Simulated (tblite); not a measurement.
# Geometry relaxation, with input and output: C3H7FOSi (part 1 of 2)

System: C3H7FOSi.
Method: GFN2-xTB geometry optimisation, gas phase (tblite 0.8.0).

It belongs to a series of runs on one base structure; here: constitutional isomer.

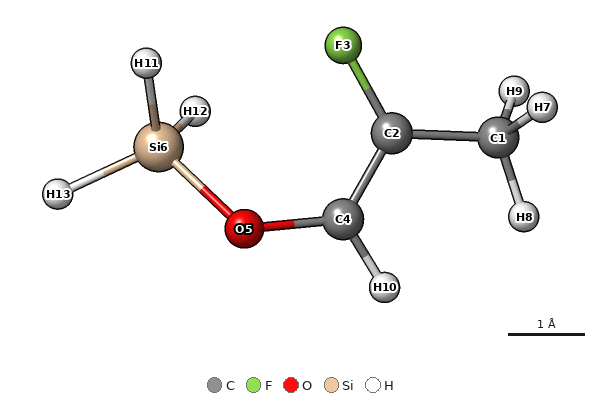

Fig. 1: The starting structure (ball-and-stick view, seen at a tilt; atoms are numbered from 1 in the order of the input). Bond lengths as drawn: C–C 1.32 to 1.49 Å, C–F 1.36 Å, C–H 1.09 to 1.13 Å, C–O 1.37 Å, H–Si 1.46 to 1.49 Å and O–Si 1.73 Å.

Input file:
```
{"job": {"kind": "relax", "xc": "GFN2-xTB", "basis": "xTB"}, "charge": 0, "multiplicity": 1}
C     -2.178700     0.359700    -0.288100
C     -0.705500     0.357300    -0.475600
F      0.046100     1.483100    -0.373500
C     -0.117500    -0.800500    -0.725000
O      1.230800    -0.983700    -0.896800
Si     2.296000    -0.156200     0.184100
H     -2.570100     0.969100    -1.161400
H     -2.613300    -0.673000    -0.363600
H     -2.505100     0.824300     0.658200
H     -0.757800    -1.676000    -0.771400
H      2.700600     1.094500    -0.511200
H      1.618000     0.122900     1.446700
H      3.551900    -0.921100     0.398800
```

The first line tells a small driver script what to run in tblite; the rest is the geometry in Å.

Launch command:
```bash
OMP_NUM_THREADS=1 python <driver script> task.json out
```

Log:
```
step      E/eV     max force
  0    -558.76451    1.685
  1    -558.91792    1.199
  2    -559.02521    0.850
  3    -559.06915    0.648
  4    -559.12831    0.449
  5    -559.15294    0.515
  6    -559.18412    0.543
  7    -559.20142    0.364
  8    -559.21037    0.229
  9    -559.21733    0.242
 10    -559.22566    0.319
 11    -559.23458    0.324
 12    -559.24266    0.243
 13    -559.24882    0.206
 14    -559.25367    0.232
 15    -559.25823    0.242
 16    -559.26170    0.168
 17    -559.26438    0.141
 18    -559.26694    0.180
 19    -559.26931    0.209
 20    -559.27155    0.168
 21    -559.27361    0.097
 22    -559.27530    0.098
 23    -559.27684    0.111
 24    -559.27867    0.131
 25    -559.28116    0.123
 26    -559.28444    0.161
 27    -559.28806    0.167
 28    -559.29145    0.174
 29    -559.29468    0.185
 30    -559.29860    0.196
 31    -559.30377    0.200
 32    -559.30886    0.201
 33    -559.31226    0.162
 34    -559.31442    0.117
 35    -559.31617    0.112
 36    -559.31758    0.097
 37    -559.31864    0.071
 38    -559.31951    0.071
 39    -559.32031    0.067
 40    -559.32112    0.075
 41    -559.32177    0.074
 42    -559.32248    0.066
 43    -559.32310    0.069
 44    -559.32353    0.046
 45    -559.32376    0.040
 46    -559.32390    0.023
 47    -559.32402    0.025
 48    -559.32411    0.024
 49    -559.32419    0.025
 50    -559.32429    0.026
 51    -559.32445    0.028
 52    -559.32468    0.036
 53    -559.32494    0.038
 54    -559.32515    0.030
 55    -559.32528    0.029
 56    -559.32541    0.028
 57    -559.32559    0.042
 58    -559.32587    0.065
 59    -559.32624    0.067
 60    -559.32654    0.040
 61    -559.32668    0.020
 62    -559.32673    0.016
 63    -559.32677    0.018
 64    -559.32683    0.020
 65    -559.32690    0.018
 66    -559.32694    0.011
 67    -559.32697    0.013
 68    -559.32701    0.012
 69    -559.32705    0.015
 70    -559.32710    0.014
 71    -559.32713    0.012
 72    -559.32715    0.013
 73    -559.32718    0.014
 74    -559.32724    0.021
 75    -559.32731    0.022
 76    -559.32741    0.024
 77    -559.32753    0.027
 78    -559.32766    0.029
 79    -559.32781    0.023
 80    -559.32793    0.019
 81    -559.32799    0.020
 82    -559.32805    0.019
 83    -559.32811    0.023
 84    -559.32819    0.025
 85    -559.32825    0.023
 86    -559.32829    0.015
 87    -559.32832    0.016
 88    -559.32835    0.013
 89    -559.32840    0.013
 90    -559.32843    0.013
 91    -559.32845    0.014
 92    -559.32848    0.012
 93    -559.32851    0.012
 94    -559.32853    0.011
 95    -559.32853    0.006
```

Trajectory as extended XYZ (Å, eV, eV/Å), 17 of the 96 frames kept, from step=0 to step=95:
```
13
Properties=species:S:1:pos:R:3:forces:R:3 step=0 energy=-558.76451
C    -2.1787    0.3597   -0.2881   -1.0760   0.8740  -0.9580
C    -0.7055    0.3573   -0.4756    0.0180  -0.9480   0.3350
F     0.0461    1.4831   -0.3735   -0.6260   0.0780   0.0510
C    -0.1175   -0.8005   -0.7250    1.1700  -0.3260  -0.1740
O     1.2308   -0.9837   -0.8968    0.1080   0.5930   1.4880
Si    2.2960   -0.1562    0.1841    0.1210  -0.0190  -1.2310
H    -2.5701    0.9691   -1.1614   -0.0960  -0.5350   1.0730
H    -2.6133   -0.6730   -0.3636    0.5920   1.1060   0.1130
H    -2.5051    0.8243    0.6582    0.2130  -0.1490  -0.4910
H    -0.7578   -1.6760   -0.7714    0.4870  -0.0850  -0.1880
H     2.7006    1.0945   -0.5112   -0.1970  -0.3520   0.2200
H     1.6180    0.1229    1.4467   -0.0510  -0.1350  -0.0490
H     3.5519   -0.9211    0.3988   -0.6610  -0.1020  -0.1900
13
Properties=species:S:1:pos:R:3:forces:R:3 step=6 energy=-559.18412
C    -2.1943    0.4062   -0.3287   -0.3830  -0.0530  -0.1000
C    -0.7212    0.2944   -0.4544   -0.1940   0.1890  -0.1930
F    -0.0706    1.4787   -0.3501    0.2220   0.1290   0.1220
C    -0.0615   -0.8259   -0.6989    0.2080  -0.2410   0.0250
O     1.2748   -0.9933   -0.7457   -0.0490   0.1100   0.0830
Si    2.3271   -0.1089    0.1631    0.0800  -0.0680  -0.3290
H    -2.6474    1.0025   -1.1311    0.2280  -0.0840   0.1710
H    -2.5927   -0.5986   -0.3656   -0.2580  -0.0920  -0.0350
H    -2.4764    0.8539    0.6245    0.1060   0.0710  -0.0420
H    -0.6284   -1.7380   -0.8228    0.0650  -0.0870  -0.0400
H     2.6878    1.1180   -0.5239    0.0090   0.1240  -0.0360
H     1.6384    0.1023    1.4091   -0.1100   0.2090   0.4890
H     3.4601   -0.9909    0.3457    0.0750  -0.2070  -0.1160
13
Properties=species:S:1:pos:R:3:forces:R:3 step=12 energy=-559.24266
C    -2.2180    0.3896   -0.3428   -0.0820   0.0890  -0.0630
C    -0.7453    0.2766   -0.4948    0.0020  -0.0350   0.1810
F    -0.0765    1.4509   -0.3135   -0.0340   0.0090  -0.0040
C    -0.0564   -0.8376   -0.6858    0.0300  -0.1330  -0.0720
O     1.2763   -0.9661   -0.6919    0.0580  -0.0840  -0.0890
Si    2.3495   -0.0878    0.1776   -0.0200   0.0350   0.1680
H    -2.6378    1.0151   -1.1236   -0.0750   0.0700  -0.1710
H    -2.6807   -0.5908   -0.3759    0.0170   0.0170   0.0000
H    -2.4435    0.8726    0.6051   -0.0230  -0.0290   0.1080
H    -0.5748   -1.7696   -0.8481   -0.1090  -0.0790  -0.0360
H     2.6849    1.1450   -0.5276    0.0420  -0.0150   0.0560
H     1.6829    0.1609    1.4647    0.2290   0.0770  -0.0300
H     3.4349   -1.0583    0.2776   -0.0350   0.0770  -0.0470
13
Properties=species:S:1:pos:R:3:forces:R:3 step=18 energy=-559.26694
C    -2.2376    0.3988   -0.3574    0.0710  -0.0480   0.0160
C    -0.7604    0.2464   -0.4785   -0.0270   0.0580  -0.0360
F    -0.0877    1.4207   -0.2905   -0.0130  -0.0560   0.0400
C    -0.0622   -0.8610   -0.6940   -0.0600  -0.0160   0.0380
O     1.2754   -0.9669   -0.6782   -0.0800  -0.0060   0.0830
Si    2.3499   -0.0813    0.1900    0.0040   0.0180   0.0590
H    -2.6373    1.0297   -1.1521    0.0420   0.0000   0.0570
H    -2.7225   -0.5707   -0.3873    0.0070  -0.0170  -0.0450
H    -2.4462    0.8707    0.6032   -0.0960   0.0460  -0.0620
H    -0.5778   -1.7970   -0.8712    0.0200   0.0360  -0.0160
H     2.6992    1.1516   -0.5058    0.0030   0.0060  -0.0110
H     1.7789    0.2241    1.5119    0.1090  -0.0570  -0.1320
H     3.4237   -1.0646    0.2310    0.0200   0.0370   0.0090
13
Properties=species:S:1:pos:R:3:forces:R:3 step=24 energy=-559.27867
C    -2.2535    0.3988   -0.3678    0.0210   0.0190  -0.0310
C    -0.7774    0.2346   -0.4689   -0.0040  -0.0070   0.0620
F    -0.0927    1.3956   -0.2490   -0.0250  -0.0160   0.0550
C    -0.0799   -0.8758   -0.6766    0.0020   0.0510   0.0430
O     1.2567   -0.9748   -0.6249   -0.0030  -0.0340   0.0020
Si    2.3627   -0.0755    0.1851    0.0100  -0.0110  -0.0600
H    -2.6246    1.0449   -1.1625   -0.0150  -0.0320  -0.0430
H    -2.7441   -0.5687   -0.4170    0.0050   0.0630  -0.0230
H    -2.4894    0.8839    0.5813   -0.0090  -0.0700  -0.0330
H    -0.5816   -1.8109   -0.8971    0.0080   0.0770   0.0400
H     2.7083    1.1600   -0.5037   -0.0260   0.0210  -0.1010
H     1.8790    0.2450    1.5209   -0.0540  -0.0060   0.1190
H     3.4322   -1.0565    0.2011    0.0900  -0.0530  -0.0300
13
Properties=species:S:1:pos:R:3:forces:R:3 step=30 energy=-559.29860
C    -2.2712    0.4063   -0.4047   -0.0950  -0.0120   0.0040
C    -0.7938    0.2358   -0.4096    0.0510   0.0220  -0.0240
F    -0.1088    1.3786   -0.1269   -0.0220   0.1500   0.1060
C    -0.0925   -0.8711   -0.6169    0.0580   0.0090  -0.0130
O     1.2392   -0.9982   -0.5283    0.0640   0.0270  -0.0150
Si    2.4024   -0.0750    0.1744   -0.0210  -0.0300  -0.0180
H    -2.6081    1.0504   -1.2162    0.0910   0.0380  -0.0230
H    -2.7669   -0.5520   -0.4918    0.0180  -0.1280  -0.0590
H    -2.5782    0.8654    0.5333    0.0210   0.0700   0.0370
H    -0.6027   -1.7809   -0.8968   -0.0090  -0.0960   0.0450
H     2.6837    1.1535   -0.5799   -0.0710  -0.1710   0.0640
H     1.9985    0.2369    1.5479    0.0310   0.0320  -0.0490
H     3.4941   -1.0493    0.1365   -0.1170   0.0880  -0.0560
13
Properties=species:S:1:pos:R:3:forces:R:3 step=36 energy=-559.31758
C    -2.2896    0.4054   -0.4428    0.0970   0.0040   0.0050
C    -0.8078    0.2423   -0.3486   -0.0060   0.0060   0.0340
F    -0.1602    1.3827    0.0325   -0.0340  -0.0450  -0.0140
C    -0.0982   -0.8597   -0.5623   -0.0350  -0.0440   0.0030
O     1.2260   -1.0191   -0.4393   -0.0280   0.0170  -0.0080
Si    2.4235   -0.0851    0.1704   -0.0280  -0.0050   0.0720
H    -2.5536    1.0663   -1.2698    0.0390  -0.0160   0.0250
H    -2.7733   -0.5566   -0.5875    0.0620   0.0480   0.0070
H    -2.6536    0.8625    0.4781   -0.0170  -0.0330  -0.0390
H    -0.6058   -1.7648   -0.8727   -0.0210   0.0190   0.0030
H     2.6311    1.1052   -0.6418   -0.0270   0.0890  -0.0170
H     2.1370    0.2533    1.5657    0.0030   0.0250  -0.0590
H     3.5201   -1.0319    0.0390   -0.0060  -0.0630  -0.0120
13
Properties=species:S:1:pos:R:3:forces:R:3 step=42 energy=-559.32248
C    -2.2853    0.4072   -0.4594   -0.0080  -0.0050  -0.0060
C    -0.8138    0.2378   -0.3085    0.0010  -0.0110   0.0170
F    -0.1815    1.3715    0.1075    0.0550  -0.0210   0.0020
C    -0.1080   -0.8647   -0.5302    0.0060   0.0300   0.0110
O     1.2139   -1.0248   -0.3918   -0.0080  -0.0650  -0.0090
Si    2.4321   -0.0855    0.1642   -0.0170   0.0060  -0.0460
H    -2.5065    1.0760   -1.2909   -0.0020   0.0040  -0.0160
H    -2.7560   -0.5537   -0.6349   -0.0170  -0.0020  -0.0220
H    -2.6983    0.8541    0.4435    0.0010  -0.0070   0.0210
H    -0.6200   -1.7592   -0.8667    0.0410   0.0370   0.0230
H     2.5935    1.1073   -0.6613   -0.0060   0.0250  -0.0010
H     2.2090    0.2776    1.5601   -0.0190   0.0180   0.0260
H     3.5163   -1.0432   -0.0105   -0.0270  -0.0070   0.0010
13
Properties=species:S:1:pos:R:3:forces:R:3 step=48 energy=-559.32411
C    -2.2801    0.4072   -0.4582   -0.0030   0.0060   0.0000
C    -0.8084    0.2377   -0.3018    0.0040  -0.0060  -0.0120
F    -0.1671    1.3682    0.1097    0.0050  -0.0070   0.0080
C    -0.1056   -0.8650   -0.5280   -0.0010  -0.0140   0.0040
O     1.2149   -1.0346   -0.3952    0.0030   0.0130   0.0100
Si    2.4249   -0.0825    0.1590    0.0060   0.0070  -0.0130
H    -2.4984    1.0765   -1.2905    0.0050   0.0150   0.0090
H    -2.7509   -0.5528   -0.6416    0.0080   0.0040  -0.0050
H    -2.6988    0.8489    0.4452    0.0060  -0.0020   0.0010
H    -0.6196   -1.7571   -0.8608   -0.0120  -0.0200  -0.0040
H     2.5842    1.1170   -0.6595   -0.0070  -0.0150  -0.0050
H     2.1990    0.2860    1.5544   -0.0160   0.0030   0.0070
H     3.5013   -1.0490   -0.0118    0.0020   0.0150   0.0000
```

Time and hardware: the GFN2-xTB geometry optimisation behind this (13 atoms in its input) took 0.36 s of wall time on one thread of Arm Neoverse V2, with a peak memory of 0.18 GiB. The host was shared with other jobs, which can slow a run.
